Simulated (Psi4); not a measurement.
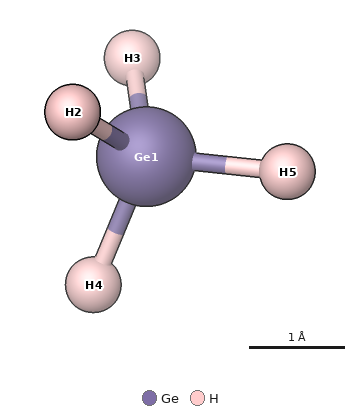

The structure as given in the input (ball-and-stick view, seen at an oblique angle; atoms are numbered from 1 in the order of the input). Sticks mark near contacts.

**Energy and gradient calculation, with input and output: GeH$_{4}$ (charge +1)**

The run: energy and gradient calculation of GeH$_{4}$, charge +1, multiplicity 2. Method and program: B3LYP/6-31G*, UKS (Psi4 1.11).

The geometry is that of the parent species in another charge or spin state. The geometry comes from this level: PBE0-D4/def2-TZVP.

Input (job.inp):
```
memory 1.6 GB

molecule geom {
  1 2
  Ge
  H 1 r2
  H 1 r3 2 a3
  H 1 r4 2 a4 3 d4
  H 1 r5 2 a5 3 d5

  r2 = 1.534034
  r3 = 1.534065
  a3 = 109.4623
  r4 = 1.534104
  a4 = 109.46631
  d4 = -119.97844
  r5 = 1.534155
  a5 = 109.48738
  d5 = 120.00406
  units angstrom
  symmetry c1
}

set reference uks
set puream true
set e_convergence 1e-09
set d_convergence 1e-08
set scf_type pk
set dft_radial_points 99
set dft_spherical_points 590
set maxiter 100

result, w = gradient("b3lyp/6-31G*", return_wfn=True)
oeprop(w, "MULLIKEN_CHARGES", "MAYER_INDICES", "QUADRUPOLE")
```

Hardware: 1 thread of Intel Xeon @ 2.90GHz (Ice Lake), 16 GiB of memory available, shared host.

Run as:
```bash
psi4 job.inp job.out -n 1
```

Log:
```
Psi4 1.11 release

gradient() will perform analytic gradient computation.

   => Loading Basis Set <=

    Name: 6-31G*
    Role: ORBITAL
    Keyword: BASIS

         ---------------------------------------------------------
                                   SCF
                              UKS Reference
                        1 Threads,   1525 MiB Core
         ---------------------------------------------------------

  ==> Geometry <==

    Molecular point group: c1
    Full point group: C1

    Geometry (in Angstrom), charge = 1, multiplicity = 2:

       Center              X                  Y                   Z               Mass
    ------------   -----------------  -----------------  -----------------  -----------------
         GE           0.000005747564    -0.000005839553     0.000001716429    73.921177761000
         H            0.000005747564    -0.000005839553     1.534035716429     1.007825032230
         H            0.000005747564     1.446404110423    -0.511128091775     1.007825032230
         H           -1.252894922968    -0.722739905146    -0.511242318282     1.007825032230
         H            1.252461859937    -0.723230050688    -0.511791201686     1.007825032230

  Running in c1 symmetry.

  Rotational constants: A =      2.66565  B =      2.66516  C =      2.66501 [cm^-1]
  Rotational constants: A =  79914.06969  B =  79899.35892  C =  79894.93669 [MHz]
  Nuclear repulsion =   45.420429690593423

  Charge       = 1
  Multiplicity = 2
  Electrons    = 35
  Nalpha       = 18
  Nbeta        = 17

  ==> Algorithm <==

  SCF Algorithm Type is PK.
  DIIS enabled.
  MOM disabled.
  Fractional occupation disabled.
  Guess Type is SAD.
  Energy threshold   = 1.00e-09
  Density threshold  = 1.00e-08
  Integral threshold = 1.00e-12

  ==> Primary Basis <==

  Basis Set: 6-31G*
    Blend: 6-31G*
    Number of shells: 20
    Number of basis functions: 40
    Number of Cartesian functions: 43
    Spherical Harmonics?: true
    Max angular momentum: 2

  ==> DFT Potential <==

   => LibXC <=

    Version 7.1.2

   => Composite Functional: B3LYP <=

    B3LYP Hyb-GGA Exchange-Correlation Functional

    Deriv               =              1
    GGA                 =           TRUE
    Meta                =          FALSE

    Exchange Hybrid     =           TRUE
    MP2 Hybrid          =          FALSE

   => Exchange Functionals <=

    0.0800   Slater exchange
    0.7200         Becke 88

   => Exact (HF) Exchange <=

    0.2000               HF

   => Correlation Functionals <=

    0.1900   Vosko, Wilk & Nusair (VWN5_RPA)
    0.8100   Lee, Yang & Parr

   => LibXC Density Thresholds  <==

    XC_HYB_GGA_XC_B3LYP:  1.00E-15

   => Molecular Quadrature <=

    Radial Scheme          =       TREUTLER
    Pruning Scheme         =           NONE
    Nuclear Scheme         =       TREUTLER

    Blocking Scheme        =         OCTREE
    BS radius alpha        =              1
    Pruning alpha          =              1
    Radial Points          =             99
    Spherical Points       =            590
    Total Points           =         279859
    Total Blocks           =           2086
    Max Points             =            256
    Max Functions          =             40
    Weights Tolerance      =       1.00E-15

  ==> Integral Setup <==

  Using in-core PK algorithm.
   Calculation information:
      Number of atoms:                   5
      Number of AO shells:              20
      Number of primitives:             59
      Number of atomic orbitals:        43
      Number of basis functions:        40

      Integral cutoff                 1.00e-12
      Number of threads:                 1

  Performing in-core PK
  Using 673220 doubles for integral storage.
  We computed 22155 shell quartets total.
  Whereas there are 22155 unique shell quartets.

  ==> DiskJK: Disk-Based J/K Matrices <==

    J tasked:                  Yes
    K tasked:                  Yes
    wK tasked:                  No
    Memory [MiB]:              868
    Schwarz Cutoff:          1E-12

  Cached 100.0% of DFT collocation blocks in 0.269 [GiB].

  Minimum eigenvalue in the overlap matrix is 3.5161690187E-02.
  Reciprocal condition number of the overlap matrix is 9.6445705805E-03.
    Using symmetric orthogonalization.

  ==> Pre-Iterations <==

  SCF Guess: Superposition of Atomic Densities via on-the-fly atomic UHF (no occupation information).

   -------------------------
    Irrep   Nso     Nmo
   -------------------------
     A         40      40
   -------------------------
    Total      40      40
   -------------------------

  ==> Iterations <==

                        Total Energy        Delta E     RMS |[F,P]|

   @UKS iter SAD: -2075.81819726544290   -2.07582e+03   0.00000e+00
   @UKS iter   1: -2077.38431167735189   -1.56611e+00   6.58186e-02 ADIIS/DIIS
   @UKS iter   2: -2074.81286371601072    2.57145e+00   1.22486e-01 ADIIS
   @UKS iter   3: -2078.61233248699182   -3.79947e+00   1.84784e-02 ADIIS/DIIS
   @UKS iter   4: -2078.69542933290631   -8.30968e-02   2.77850e-03 ADIIS/DIIS
   @UKS iter   5: -2078.69775338183808   -2.32405e-03   2.97674e-04 ADIIS/DIIS
   @UKS iter   6: -2078.69828079134913   -5.27410e-04   3.80201e-04 ADIIS/DIIS
   @UKS iter   7: -2078.69846824697925   -1.87456e-04   3.34668e-04 ADIIS/DIIS
   @UKS iter   8: -2078.69896062063208   -4.92374e-04   2.88893e-04 ADIIS/DIIS
   @UKS iter   9: -2078.69967147193029   -7.10851e-04   9.33059e-05 DIIS
   @UKS iter  10: -2078.69970355104942   -3.20791e-05   3.51827e-05 DIIS
   @UKS iter  11: -2078.69971352777975   -9.97673e-06   1.55276e-05 DIIS
   @UKS iter  12: -2078.69971452769596   -9.99916e-07   6.19086e-06 DIIS
   @UKS iter  13: -2078.69971453605604   -8.36008e-09   3.95360e-06 DIIS
   @UKS iter  14: -2078.69971459936551   -6.33095e-08   7.40326e-07 DIIS
   @UKS iter  15: -2078.69971460031093   -9.45420e-10   5.46514e-07 DIIS
   @UKS iter  16: -2078.69971460114311   -8.32188e-10   3.94430e-07 DIIS
   @UKS iter  17: -2078.69971460187662   -7.33507e-10   1.86317e-07 DIIS
   @UKS iter  18: -2078.69971460206762   -1.90994e-10   7.37257e-08 DIIS
   @UKS iter  19: -2078.69971460209581   -2.81943e-11   7.27496e-09 DIIS
  Energy and wave function converged.

  ==> Post-Iterations <==

   Electrons on quadrature grid:
      Nalpha   =   17.9999999721 ; deviation = -2.788e-08
      Nbeta    =   16.9999999711 ; deviation = -2.890e-08
      Ntotal   =   34.9999999432 ; deviation = -5.678e-08

   @Spin Contamination Metric:   8.439176588E-03
   @S^2 Expected:                7.500000000E-01
   @S^2 Observed:                7.584391766E-01
   @S   Expected:                5.000000000E-01
   @S   Observed:                5.000000000E-01

    Orbital Energies [Eh]
    ---------------------

    Alpha Occupied:

       1A   -399.037069     2A    -50.116242     3A    -44.641140
       4A    -44.638925     5A    -44.638925     6A     -6.546220
       7A     -4.721680     8A     -4.713945     9A     -4.713945
      10A     -1.522953    11A     -1.522951    12A     -1.521700
      13A     -1.516748    14A     -1.513189    15A     -0.869754
      16A     -0.652795    17A     -0.641763    18A     -0.641746

    Alpha Virtual:

      19A     -0.195792    20A     -0.193601    21A     -0.190910
      22A     -0.190885    23A     -0.055184    24A     -0.051808
      25A     -0.046240    26A     -0.046230    27A      0.131083
      28A      0.151311    29A      0.329295    30A      0.329306
      31A      0.337973    32A      0.711152    33A      0.804347
      34A      0.804451    35A      0.807065    36A      2.965702
      37A      2.979360    38A      3.112110    39A      3.112135
      40A      3.122568

    Beta Occupied:

       1A   -399.036613     2A    -50.115694     3A    -44.639487
       4A    -44.638582     5A    -44.638582     6A     -6.545062
       7A     -4.718258     8A     -4.713500     9A     -4.713499
      10A     -1.520366    11A     -1.520365    12A     -1.518923
      13A     -1.515375    14A     -1.513544    15A     -0.838993
      16A     -0.607320    17A     -0.607305

    Beta Virtual:

      18A     -0.553019    19A     -0.176938    20A     -0.176449
      21A     -0.176141    22A     -0.176117    23A     -0.044394
      24A     -0.044384    25A     -0.043701    26A     -0.039480
      27A      0.151127    28A      0.157753    29A      0.343866
      30A      0.344033    31A      0.344045    32A      0.742662
      33A      0.839384    34A      0.839486    35A      0.839974
      36A      2.972510    37A      2.978477    38A      3.117205
      39A      3.117230    40A      3.122213

    Final Occupation by Irrep:
              A
    DOCC [    17 ]
    SOCC [     1 ]
    NA   [    18 ]
    NB   [    17 ]

  @UKS Final Energy: -2078.69971460209581

   => Energetics <=

    Nuclear Repulsion Energy =             45.4204296905934228
    One-Electron Energy =               -2975.3374092088624820
    Two-Electron Energy =                 915.7225642423890122
    DFT Exchange-Correlation Energy =     -64.5052993262156207
    Empirical Dispersion Energy =           0.0000000000000000
    VV10 Nonlocal Energy =                  0.0000000000000000
    Total Energy =                      -2078.6997146020958098

  UHF NO Occupations:
  HONO-2 :   16  A 1.9982885
  HONO-1 :   17  A 1.9982881
  HONO-0 :   18  A 1.0000000
  LUNO+0 :   19  A 0.0017119
  LUNO+1 :   20  A 0.0017115
  LUNO+2 :   21  A 0.0007912
  LUNO+3 :   22  A 0.0000049

Computation Completed

Properties will be evaluated at   0.000000,   0.000000,   0.000000 [a0]

Properties computed using the SCF density matrix

 Multipole Moments:

 ------------------------------------------------------------------------------------
     Multipole            Electronic (a.u.)      Nuclear  (a.u.)        Total (a.u.)
 ------------------------------------------------------------------------------------

 L = 1.  Multiply by 2.5417464519 to convert [e a0] to [Debye]
 Dipole X            :         -0.0002637           -0.0004491           -0.0007127
 Dipole Y            :         -0.0001113            0.0004563            0.0003449
 Dipole Z            :         -0.0005043           -0.0001341           -0.0006384
 Magnitude           :                                                    0.0010171

 ------------------------------------------------------------------------------------

	total time  =         16 seconds =       0.27 minutes

         ------------------------------------------------------------
                                   SCF GRAD
         ------------------------------------------------------------

  ==> Geometry <==

    Molecular point group: c1
    Full point group: C1

    Geometry (in Angstrom), charge = 1, multiplicity = 2:

       Center              X                  Y                   Z               Mass
    ------------   -----------------  -----------------  -----------------  -----------------
         GE           0.000005747564    -0.000005839553     0.000001716429    73.921177761000
         H            0.000005747564    -0.000005839553     1.534035716429     1.007825032230
         H            0.000005747564     1.446404110423    -0.511128091775     1.007825032230
         H           -1.252894922968    -0.722739905146    -0.511242318282     1.007825032230
         H            1.252461859937    -0.723230050688    -0.511791201686     1.007825032230

  Nuclear repulsion =   45.420429690593423

  ==> Basis Set <==

  Basis Set: 6-31G*
    Blend: 6-31G*
    Number of shells: 20
    Number of basis functions: 40
    Number of Cartesian functions: 43
    Spherical Harmonics?: true
    Max angular momentum: 2

  ==> DirectJKGrad: Integral-Direct SCF Gradients <==

    Gradient:                    1
    J tasked:                  Yes
    K tasked:                  Yes
    wK tasked:                  No
    Integrals threads:           1
    Schwarz Cutoff:          1E-12

  ==> DFT Potential <==

   => LibXC <=

    Version 7.1.2

   => Composite Functional: B3LYP <=

    B3LYP Hyb-GGA Exchange-Correlation Functional

    Deriv               =              1
    GGA                 =           TRUE
    Meta                =          FALSE

    Exchange Hybrid     =           TRUE
    MP2 Hybrid          =          FALSE

   => Exchange Functionals <=

    0.0800   Slater exchange
    0.7200         Becke 88

   => Exact (HF) Exchange <=

    0.2000               HF

   => Correlation Functionals <=

    0.1900   Vosko, Wilk & Nusair (VWN5_RPA)
    0.8100   Lee, Yang & Parr

   => LibXC Density Thresholds  <==

    XC_HYB_GGA_XC_B3LYP:  1.00E-15

   => Molecular Quadrature <=

    Radial Scheme          =       TREUTLER
    Pruning Scheme         =           NONE
    Nuclear Scheme         =       TREUTLER

    Blocking Scheme        =         OCTREE
    BS radius alpha        =              1
    Pruning alpha          =              1
    Radial Points          =             99
    Spherical Points       =            590
    Total Points           =         279859
    Total Blocks           =           2086
    Max Points             =            256
    Max Functions          =             40
    Weights Tolerance      =       1.00E-15

  -Total Gradient:
     Atom            X                  Y                   Z
    ------   -----------------  -----------------  -----------------
       1       -0.000126428352     0.000076600284    -0.000074662563
       2        0.000016650445     0.019237800925    -0.018275599805
       3        0.000021185174    -0.010876691638     0.024270672121
       4        0.026073159351    -0.004209662421    -0.002953615659
       5       -0.025985025103    -0.004227486624    -0.002967284546

	total time  =          2 seconds =       0.03 minutes

Properties will be evaluated at   0.000000,   0.000000,   0.000000 [a0]
OEProp: No title given, name of density matrix used for the following properties is 'SCF alpha density'

 Multipole Moments:

 ------------------------------------------------------------------------------------
     Multipole            Electronic (a.u.)      Nuclear  (a.u.)        Total (a.u.)
 ------------------------------------------------------------------------------------

 L = 1.  Multiply by 2.5417464519 to convert [e a0] to [Debye]
 Dipole X            :         -0.0002637           -0.0004491           -0.0007127
 Dipole Y            :         -0.0001113            0.0004563            0.0003449
 Dipole Z            :         -0.0005043           -0.0001341           -0.0006384
 Magnitude           :                                                    0.0010171

 L = 2.  Multiply by 1.3450342976 to convert [e a0^2] to [Debye ang]
 Quadrupole XX       :        -22.5926708           11.2074527          -11.3852181
 Quadrupole XY       :          0.0027926           -0.0010448            0.0017477
 Quadrupole XZ       :          0.0027132           -0.0016433            0.0010699
 Quadrupole YY       :        -21.6430065           11.2042142          -10.4387922
 Quadrupole YZ       :          0.6670212            0.0011830            0.6682042
 Quadrupole ZZ       :        -22.1203421           11.2053460          -10.9149961
 Traceless XX        :         -0.4739977            0.0017818           -0.4722159
 Traceless YY        :          0.4756667           -0.0014567            0.4742099
 Traceless ZZ        :         -0.0016690           -0.0003250           -0.0019940

 ------------------------------------------------------------------------------------
  Mulliken Charges: (a.u.)
   Center  Symbol    Alpha    Beta     Spin     Total
       1    GE    16.08498 15.76643  0.31854  0.14859
       2     H     0.47862  0.30863  0.16999  0.21276
       3     H     0.47889  0.30816  0.17073  0.21295
       4     H     0.47889  0.30816  0.17073  0.21295
       5     H     0.47863  0.30862  0.17000  0.21275

   Total alpha = 18.00000, Total beta = 17.00000, Total charge =  1.00000

  Mayer Bond Indices:

  Total Bond Index:
  Irrep: 1 Size: 5 x 5

                 1                   2                   3                   4                   5

    1     0.00000000000000     0.82674932332493     0.82628843265148     0.82626522242162     0.82673188736346
    2     0.82674932332493     0.00000000000000     0.06558906128506     0.01185417624448     0.01179685546174
    3     0.82628843265148     0.06558906128506     0.00000000000000     0.01191537826738     0.01185493155325
    4     0.82626522242162     0.01185417624448     0.01191537826738     0.00000000000000     0.06561019516455
    5     0.82673188736346     0.01179685546174     0.01185493155325     0.06561019516455     0.00000000000000

  Alpha Contribution:
  Irrep: 1 Size: 5 x 5

                 1                   2                   3                   4                   5

    1     0.00000000000000     0.47965613574628     0.47967113002014     0.47966880831689     0.47965406949112
    2     0.47965613574628     0.00000000000000     0.00669914746452     0.00331581347189     0.00331998962671
    3     0.47967113002014     0.00669914746452     0.00000000000000     0.00331246210068     0.00331691789689
    4     0.47966880831689     0.00331581347189     0.00331246210068     0.00000000000000     0.00670374008628
    5     0.47965406949112     0.00331998962671     0.00331691789689     0.00670374008628     0.00000000000000

  Beta Contribution:
  Irrep: 1 Size: 5 x 5

                 1                   2                   3                   4                   5

    1     0.00000000000000     0.34709318757865     0.34661730263134     0.34659641410473     0.34707781787234
    2     0.34709318757865     0.00000000000000     0.05888991382054     0.00853836277258     0.00847686583504
    3     0.34661730263134     0.05888991382054     0.00000000000000     0.00860291616670     0.00853801365637
    4     0.34659641410473     0.00853836277258     0.00860291616670     0.00000000000000     0.05890645507827
    5     0.34707781787234     0.00847686583504     0.00853801365637     0.05890645507827     0.00000000000000

  Atomic Valences:

 #  #
 Irrep: 1
      1:    3.306034865761485
      2:    0.915989416316208
      3:    0.915647803757177
      4:    0.915644972098019
      5:    0.915993869543004

    Psi4 run time: 0:00:18.93
```

Key numbers:

- outcome: converged
- total energy: −2078.699715 hartree
- basis functions: 40
- largest force: 1.368 eV/Å
- ⟨S²⟩: 0.758
- wall time: 21 s
- peak memory: 0.52 GiB
